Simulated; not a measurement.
## GdCu: single-point calculation

GdCu (Pm-3m, 2 atoms in the cell), computed with DFT PBEsol, scalar-relativistic, plane waves, PAW, spin-polarised.

The structure was built on a prototype by a generator; it need not be a known phase. Figures and captions count atoms from 1; the log counts them from 0 in places.

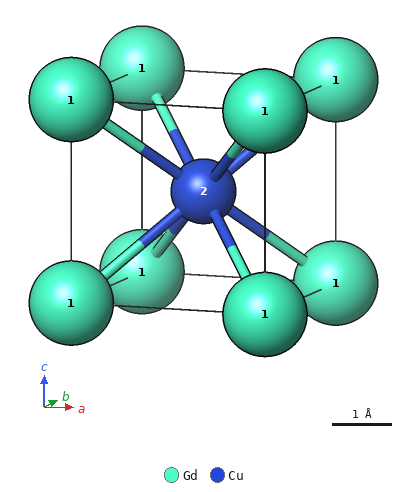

**Figure 1.** The input geometry (ball-and-stick view of the cell of the calculation, seen slightly off an axis; atoms are numbered from 1 in the order of the input). An atom can appear more than once, as a periodic image.

### Results in brief

- outcome: converged
- space group (tolerance 0.01 Å): Pm-3m (221)
- electrons treated: 37
- free energy: −15817.0884 eV
- Fermi energy: 13.760 eV
- gap on the k-point mesh: none (metallic)
- net moment of the cell: 7.01 μB
- integrated absolute moment: 7.05 μB
- pressure: −3.58 GPa
- largest force (length of the vector): under 0.001 eV/Å
- hardware: 8 threads of Arm Neoverse V2, 24 GiB of memory available, shared host
- wall time: 1 s (CPU time 5 s)
- peak memory: 0.39 GiB

### Remarks

The electronic state found may not be the lowest one.

### The input
```yaml
crystal:
  lattice:
    - [3.51363622, 0.0, 0.0]
    - [0.0, 3.51363622, 0.0]
    - [0.0, 0.0, 3.51363622]
  atoms:
    - { symbol: Gd, position: [0.0, 0.0, 0.0], spin: 7.0 }
    - { symbol: Cu, position: [0.5, 0.5, 0.5] }
basis:
  ecutwfc: 420
kpoints:
  mp_grid: { grid: [6, 6, 6] }
hamiltonian:
  xc: pbesol
scf:
  occupations: { method: gaussian, width: 0.1 }
  lower_state_search: "off"
output:
  forces: true
  stress: true
  eigenvalues: true
  populations: true
  hubbard: { sites: [{ species: Gd, l: f }] }
magnetization:
  spin_polarized: true
```

Launched with:
```bash
dft run input.yaml --threads 8 --pin off --max-ram 14336MiB --backend cpu --events-out ev --progress --plain --runs-dir out
```

### What the program printed
```
Gd: projections on atomic orbitals take those of the free atom [Kr 4d10] 4f7 5s2 5p6 5d1 6s2, of charge +0.00 (hamiltonian.pseudopotentials.projection_atoms); the dataset's partial waves leave at most 2.5e-4 of an orbital's norm unspanned inside its sphere
Engine: dft, aarch64-unknown-linux-gnu
Pseudopotentials: kind: paw
Pseudopotential: Gd, paw, valence charge 18, recommended cutoff 420 eV (normal), Gd.paw
Pseudopotential: Cu, paw, valence charge 19, recommended cutoff 420 eV (normal), Cu.paw
Functional definition: PBEsol
  exchange = pbesol_x
  correlation = pbesol_c
Crystal: 2 atoms, lattice volume = 43.378 Å³
Basis set: ecut = 420 eV, 847 PW (Γ), exchange–correlation on 48×48×48 points (8 copies of the dense FFT grid, shifted against one another)
Bands: 27, of which v1, the nominal top of the filled ones, is band 19 counted from 1 (18 counted from 0)
Symmetry: 48 space group operations
Space group: Pm-3m (ITA 221), of the structure as read, at distance tolerance 3.5e-5 Å
Magnetic group: BNS 221.92 (UNI 1594), of the structure as read, at distance tolerance 3.5e-5 Å
k-points: 20 of 216
Non-local potential: Gd, projectors of the file, l = 0: 3, l = 1: 2, l = 2: 2, l = 3: 3
Non-local potential: Cu, projectors of the file, l = 0: 3, l = 1: 2, l = 2: 3, l = 3: 1
PAW form: soft (Blöchl's): semilocal exchange-correlation on the pseudo side does not see the compensation charge
PAW frozen core: Gd, regenerated for the run's functional, and the local potential with it (the file was generated under x = pbe(κ = 0.804, μ = 0.2195149727645171), c = pbe(β = 0.06672455060314922))
PAW frozen core: Cu, regenerated for the run's functional, and the local potential with it (the file was generated under x = pbe(κ = 0.804, μ = 0.2195149727645171), c = pbe(β = 0.06672455060314922))
PAW one-centre angular grid: Gd, 590 points (default); XC on 64 Gauss nodes
PAW one-centre angular grid: Cu, 590 points (default); XC on 64 Gauss nodes
Initial density: superposition of atomic densities (chi_scale 0.1, normalization cell)
Starting moments: Σ|m| = 7 μB on 1 of 2 sites
Initial wavefunctions: pseudopotential atomic-orbital guess
Functional: x = pbesol(κ = 0.804, μ = 0.12345679012345678), c = pbesol(β = 0.046)
SCF iter   1: F=—  HF=-15816.646523 eV  |F-HF|=—  |Δ(HF+E_count)|=         —  Δρ=2.72e-1 (↑2.53e-1 ↓2.72e-1)  dr2=2.87e1  dr2_m=1.86e1  M=7.595 μB ∫|m|=7.652 μB  β_m=1.00  ethr=3.10e-3  ⟨swp⟩=4.8  Hψ=3745  notcnv=0
preconditioner: auto → Kerker (q_TF=auto, 2.657 Å⁻¹)  [metal: Δε(μ)=0.017 eV  Ē_g=8.466 eV  σ=0.100 eV  W_gap=0.10  n_scr=18 (ndim 8)  ℏωp=29.3 eV  f_vac=0.000  D(μ)=3.58/eV (n_scr^D=32)]
spin=Collinear: Kerker preconditioning applied to the charge; magnetization (m = ρ↑ − ρ↓) channel mixes plain (no charge-response kernel on spin).
SCF iter   2: F=—  HF=-15812.699925 eV  |F-HF|=—  |Δ(HF+E_count)|=    3.95e0  Δρ=7.96e-2 (↑6.32e-2 ↓7.96e-2)  dr2=4.78e0  dr2_m=3.22e-1  M=7.236 μB ∫|m|=7.264 μB  β_m=1.00  ethr=3.10e-3  ⟨swp⟩=3.0  Hψ=3155  notcnv=0  defer=25
SCF iter   3: F=—  HF=-15813.886567 eV  |F-HF|=—  |Δ(HF+E_count)|=    1.19e0  Δρ=1.39e-2 (↑1.39e-2 ↓1.04e-2)  dr2=2.89e-1  dr2_m=4.18e-3  M=7.048 μB ∫|m|=7.091 μB  β_m=0.30  ethr=3.10e-3  ⟨swp⟩=2.7  Hψ=2502  notcnv=0  defer=51
SCF iter   4: F=—  HF=-15815.570412 eV  |F-HF|=—  |Δ(HF+E_count)|=    1.68e0  Δρ=1.58e-2 (↑1.58e-2 ↓1.47e-2)  dr2=3.23e-1  dr2_m=2.66e-3  M=7.043 μB ∫|m|=7.084 μB  β_m=0.30  ethr=7.81e-4  ⟨swp⟩=2.6  Hψ=2354  notcnv=0  defer=54
SCF iter   5: F=—  HF=-15816.449521 eV  |F-HF|=—  |Δ(HF+E_count)|=   8.79e-1  Δρ=2.05e-2 (↑2.05e-2 ↓1.88e-2)  dr2=4.76e-1  dr2_m=3.62e-3  M=7.006 μB ∫|m|=7.035 μB  β_m=0.30  ethr=7.81e-4  ⟨swp⟩=2.5  Hψ=1999  notcnv=0  defer=54
SCF iter   6: F=—  HF=-15816.750521 eV  |F-HF|=—  |Δ(HF+E_count)|=   3.01e-1  Δρ=1.17e-2 (↑1.17e-2 ↓1.16e-2)  dr2=1.70e-1  dr2_m=5.12e-3  M=7.029 μB ∫|m|=7.066 μB  β_m=1.00  ethr=7.81e-4  ⟨swp⟩=2.1  Hψ=1925  notcnv=0  defer=39
SCF iter   7: F=—  HF=-15816.906386 eV  |F-HF|=—  |Δ(HF+E_count)|=   1.56e-1  Δρ=8.09e-3 (↑8.09e-3 ↓7.59e-3)  dr2=8.56e-2  dr2_m=2.82e-4  M=7.010 μB ∫|m|=7.041 μB  β_m=0.30  ethr=4.58e-4  ⟨swp⟩=1.8  Hψ=1262  notcnv=0  defer=39
SCF iter   8: F=—  HF=-15816.987179 eV  |F-HF|=—  |Δ(HF+E_count)|=   8.08e-2  Δρ=3.00e-3 (↑2.14e-3 ↓3.00e-3)  dr2=4.27e-3  dr2_m=7.54e-4  M=7.008 μB ∫|m|=7.037 μB  β_m=0.30  ethr=2.31e-4  ⟨swp⟩=2.0  Hψ=1644  notcnv=0  defer=39
SCF iter   9: F=—  HF=-15817.037933 eV  |F-HF|=—  |Δ(HF+E_count)|=   5.08e-2  Δρ=2.16e-3 (↑1.81e-3 ↓2.16e-3)  dr2=3.02e-3  dr2_m=2.16e-4  M=7.011 μB ∫|m|=7.042 μB  β_m=1.00  ethr=1.15e-5  ⟨swp⟩=2.0  Hψ=1759  notcnv=0  defer=39
SCF iter  10: F=—  HF=-15817.065100 eV  |F-HF|=—  |Δ(HF+E_count)|=   2.72e-2  Δρ=7.84e-4 (↑4.33e-4 ↓7.84e-4)  dr2=4.30e-4  dr2_m=8.04e-5  M=7.013 μB ∫|m|=7.045 μB  β_m=1.00  ethr=8.17e-6  ⟨swp⟩=2.3  Hψ=1669  notcnv=0  defer=39
SCF iter  11: F=—  HF=-15817.075994 eV  |F-HF|=—  |Δ(HF+E_count)|=   1.09e-2  Δρ=2.72e-4 (↑2.35e-4 ↓2.72e-4)  dr2=1.00e-4  dr2_m=1.57e-6  M=7.013 μB ∫|m|=7.046 μB  β_m=1.00  ethr=1.16e-6  ⟨swp⟩=2.0  Hψ=1559  notcnv=0  defer=39
SCF iter  12: F=—  HF=-15817.082134 eV  |F-HF|=—  |Δ(HF+E_count)|=   6.14e-3  Δρ=2.20e-4 (↑1.78e-4 ↓2.20e-4)  dr2=5.61e-5  dr2_m=8.35e-7  M=7.013 μB ∫|m|=7.046 μB  β_m=0.30  ethr=2.71e-7  ⟨swp⟩=2.0  Hψ=1565  notcnv=0  defer=39
Mixer restart at iter 12: flushing history
spin-set hold released at iteration 12 (site moments contracting): the magnetisation degrees of freedom join the quasi-Newton model from the next iteration; the mixer history was flushed
SCF iter  13: F=—  HF=-15817.085245 eV  |F-HF|=—  |Δ(HF+E_count)|=   3.11e-3  Δρ=2.31e-4 (↑1.43e-4 ↓2.31e-4)  dr2=5.02e-5  dr2_m=1.77e-6  M=7.013 μB ∫|m|=7.046 μB  β_m=0.65  ethr=1.52e-7  ⟨swp⟩=2.0  Hψ=1448  notcnv=0  defer=39
SCF iter  14: F=—  HF=-15817.088412 eV  |F-HF|=—  |Δ(HF+E_count)|=   3.17e-3  Δρ=3.36e-4 (↑2.11e-4 ↓3.36e-4)  dr2=1.23e-4  dr2_m=3.33e-6  M=7.014 μB ∫|m|=7.048 μB  β_m=0.70  ethr=1.36e-7  ⟨swp⟩=2.0  Hψ=1749  notcnv=0  defer=39
SCF iter  15: F=—  HF=-15817.088420 eV  |F-HF|=—  |Δ(HF+E_count)|=   7.57e-6  Δρ=3.82e-4 (↑2.85e-4 ↓3.82e-4)  dr2=1.21e-4  dr2_m=3.27e-6  M=7.013 μB ∫|m|=7.046 μB  β_m=0.52  ethr=1.36e-7  ⟨swp⟩=2.0  Hψ=1762  notcnv=0  defer=39
SCF iter  16: F=—  HF=-15817.088394 eV  |F-HF|=—  |Δ(HF+E_count)|=   2.62e-5  Δρ=7.39e-5 (↑7.39e-5 ↓5.48e-5)  dr2=6.41e-6  dr2_m=1.46e-7  M=7.014 μB ∫|m|=7.047 μB  β_m=0.52  ethr=1.36e-7  ⟨swp⟩=2.1  Hψ=1659  notcnv=0  defer=39
SCF iter  17: F=—  HF=-15817.088396 eV  |F-HF|=—  |Δ(HF+E_count)|=   1.81e-6  Δρ=3.21e-5 (↑3.19e-5 ↓3.21e-5)  dr2=1.46e-6  dr2_m=7.24e-8  M=7.013 μB ∫|m|=7.047 μB  β_m=0.49  ethr=1.73e-8  ⟨swp⟩=2.0  Hψ=1413  notcnv=0  defer=39
SCF iter  18: F=—  HF=-15817.088396 eV  |F-HF|=—  |Δ(HF+E_count)|=   1.31e-7  Δρ=3.35e-5 (↑1.14e-5 ↓3.35e-5)  dr2=2.16e-7  dr2_m=1.56e-7  M=7.013 μB ∫|m|=7.047 μB  β_m=0.74  ethr=3.95e-9  ⟨swp⟩=2.0  Hψ=1589  notcnv=0  defer=39
SCF iter  19: F=-15817.088396 eV  HF=-15817.088396 eV  |F-HF|=8.15e-9  |Δ(HF+E_count)|=   2.68e-7  Δρ=5.20e-6 (↑2.65e-6 ↓5.20e-6)  dr2=1.00e-8  dr2_m=2.69e-9  M=7.013 μB ∫|m|=7.047 μB  ethr=2.70e-10  ⟨swp⟩=8.1  Hψ=4376  notcnv=0
SCF 1 converged in 19 iterations: F = -15817.088396 eV  dr2 = 1.00e-8
  greatest PAW one-centre occupation: 1.000 electrons in one spin orbital (limit 2), on the Cu atom at site 1 (counted from 0), in its partial waves of l = 0
```

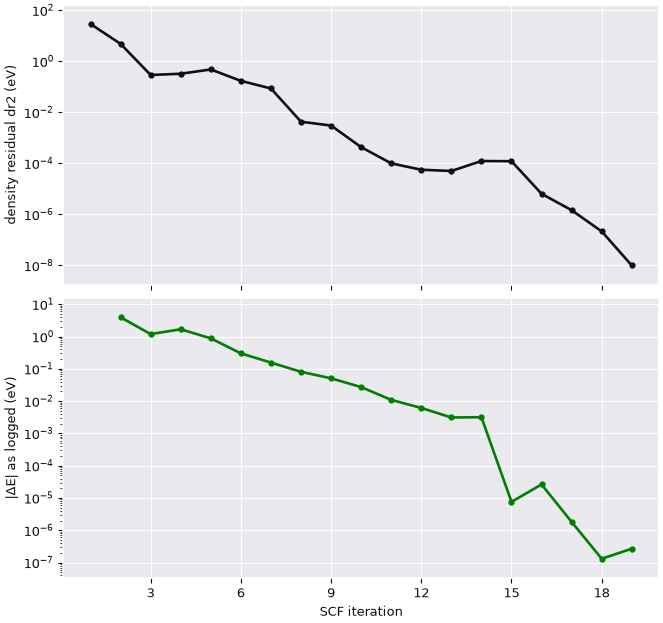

**Figure 2.** Convergence of the self-consistent field: density residual dr2 and size of the energy change against the SCF iteration. The residual comes down, with one marked jump up, by a factor of about 2.5, at step 14.

```
SCF converged after 19 iterations
Magnetization: 7.0133 μB (22.0066 up, 14.9934 down)
Absolute magnetization: 7.0493 μB (∫|ρ↑−ρ↓|, with the PAW one-centre terms)
Spin contamination: 0.0180 ħ² per cell (⟨S²⟩ above its minimum at these occupations)
Per-site moments (μB) at R_I (Å): [(6.931587117318748, 1.2551955182980656), (-0.013552622074141953, 1.2551955182980656)]
Free energy (F): -15817.088396 eV
Harris-Foulkes:  -15817.088396 eV  (|F-HF|=8.15e-9)
Internal energy: -15817.083801 eV  (E = F + TS)
E sigma→0 (E₀):  -15817.086099 eV
Entropy (-TS):   -0.004595 eV (-2.297 meV/atom)
Fermi energy:    13.759557 eV
--- Per-component energies (eV) ---
  E_band       = -418.204313
  E_kinetic    = 701.325999
  E_local      = -6725.569634  (includes V_loc(G=0)·N_el)
  E_nonlocal   = 683.945278
  E_hartree    = 2921.379188
  E_xc         = -319.267929
  E_vxc        = -365.952455  (∫ρ·V_xc dr)
  E_paw        = -7973.235776  (= ΣΔE_a)
  E_vpaw       = -554.708775  (= ΣTr[D̂ρ^β])
  E_aug_tail   = 0.000255  (compensation charges beyond the density's cutoff)
  E_ewald      = -5106.528554
  E_core_change = 0.867373  (= ΣΔE_core)
  E_smearing   = -0.004595  (= −TS)
  E_closure    = 0.000000  (closes the sum)
  Σ components = -15817.088396   (vs F -15817.088396, Δ=0.00e0)
--- Forces (eV/Å), atoms counted from 1 ---
  atom   1  Gd    -0.00000000     0.00000000     0.00000000
  atom   2  Cu     0.00000000    -0.00000000     0.00000000
  max |Σ_I F_I| component: 9.35e-29 eV/Å
--- Stress (GPa, compression-positive) ---
       -3.581640       0.000000       0.000000
       -0.000000      -3.581640      -0.000000
        0.000000       0.000000      -3.581640
  P = ⅓ Tr σ = -3.5816 GPa (-35.816 kbar)
--- Band table (eV; the first three rows and the last of 40) ---
  k-point 0 ↑: bands = ["-98.5960", "-56.1111", "-56.1111", "-56.1111", "-31.2526", "-8.4634", "-8.4634", "-8.4634", "7.3438", "9.3182", "9.3182", "9.3182", "9.3279", "9.3279", "9.3279", "9.3691", "10.2658", "10.2658", "11.0170", "11.0170", "11.0170", "14.0029", "14.0029", "18.5635", "18.5635", "18.5635", "19.9852"]
  k-point 1 ↑: bands = ["-98.5960", "-56.1113", "-56.1111", "-56.1111", "-31.2451", "-8.5957", "-8.4524", "-8.4524", "7.8097", "9.2835", "9.2996", "9.3164", "9.3164", "9.3392", "9.3392", "9.3533", "10.3992", "10.4140", "11.0186", "11.0186", "11.0532", "13.9672", "14.0352", "17.1727", "17.1727", "18.5621", "18.8611"]
  k-point 2 ↑: bands = ["-98.5960", "-56.1117", "-56.1111", "-56.1111", "-31.2301", "-8.8493", "-8.4304", "-8.4304", "8.9964", "9.2307", "9.2978", "9.3048", "9.3048", "9.3235", "9.3723", "9.3723", "10.6612", "10.6671", "11.0277", "11.0277", "11.1245", "13.1366", "13.8815", "15.8466", "15.8466", "18.5590", "18.9095"]
  k-point 19 ↓: bands = ["-98.6007", "-56.1171", "-56.1171", "-56.1171", "-28.1129", "-6.6620", "-6.6620", "-6.6620", "10.8702", "10.8702", "10.8702", "11.3004", "11.3004", "12.3302", "12.3302", "12.3302", "13.6449", "14.4091", "14.4091", "14.4091", "14.5389", "14.5389", "14.5389", "16.2395", "21.2662", "21.2662", "21.2662"]
--- Löwdin populations: 2 sites ---
  site symbol       q [e]    m [muB]
     0     Gd     18.2146     7.0420
     1     Cu     18.6336    -0.0230
  spilling = 0.004103 (of n_electrons = 37.000000)
--- Occupation matrices: 1 shell (Löwdin-built; ε = 2.00e-2, provisional) ---
  Gd0 f_4F: site group Oh (m-3m)
  Gd0 f_4F up     Tr n = 6.9945  λ = 0.999 0.999 0.999 0.999 0.999 0.999 0.999  [7× z3 0.14 (T1u 0.43) T1u(0.43)]
  Gd0 f_4F dn     Tr n = 0.1473  λ = 0.014 0.014 0.014 0.015 0.030 0.030 0.030  [7× z3 0.14 (T1u 0.43) T1u(0.43)]
  Tr n, λ and their labels are of the run-group-symmetrised matrices; stabiliser: 48 of 96 elements of G0×{1,Θ} (closed), max defect 4.1e-15 at τ = 4.2e-3
```

### File populations.tsv
```
# site	symbol	l	j	q_up	q_dn
# orbitals = lowdin
# n_electrons = 37.000000
# spilling = 0.004103
# projection_atom_Gd: [Kr 4d10] 4f7 5s2 5p6 5d1 6s2
0	Gd	0_5S	-	0.981972	0.984059
0	Gd	0_6S	-	0.419703	0.405166
0	Gd	1_5P	-	2.988031	2.979158
0	Gd	2_5D	-	1.244117	1.070628
0	Gd	3_4F	-	6.994472	0.147265
1	Cu	0_3S	-	0.996013	0.995882
1	Cu	0_4S	-	0.469879	0.490590
1	Cu	1_3P	-	2.998137	2.997883
1	Cu	2_3D	-	4.841279	4.843953
```

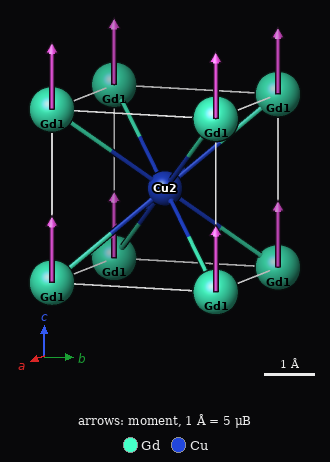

**Figure 3.** Magnetic moments of the sites as pink arrows (ball-and-stick view of the cell of the calculation, seen slightly off an axis; atoms are numbered from 1 in the order of the input); small moments hardly show. The run is collinear, so the axis drawn is arbitrary. Site moments: Gd1 (6.93 μB). They are counted near the atoms and needn't add up to the moment of the cell.

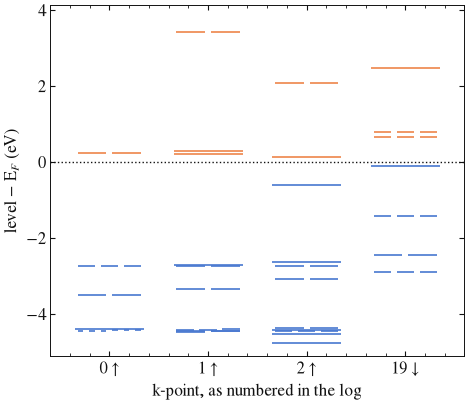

**Figure 4.** Kohn–Sham levels near the Fermi level (dotted) at the few k-points that the log prints; levels within 0.02 eV of each other stand side by side. The system is metallic on the full mesh.
